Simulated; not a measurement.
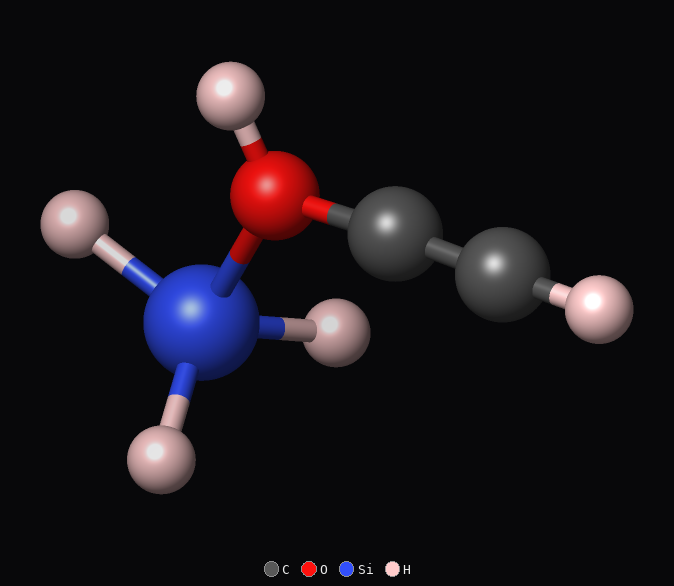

Rendered structure (ball-and-stick style).

Charge +1, singlet. The computed structure is the end point of a PBE0-D4/def2-TZVP optimisation. No frequency run is at hand to confirm it as a minimum.

Identify the structure.

The species is C2H5OSi(+). This geometry has Cs symmetry. Coordination: 2 C linear; 1 O trigonal planar; 1 Si tetrahedral.

The PBE0-D4/def2-TZVP run behind this (9 atoms in its input) needed 34 s (wall time) on 2 threads of Arm Neoverse V1. The host was shared with other jobs. The program was a development build.
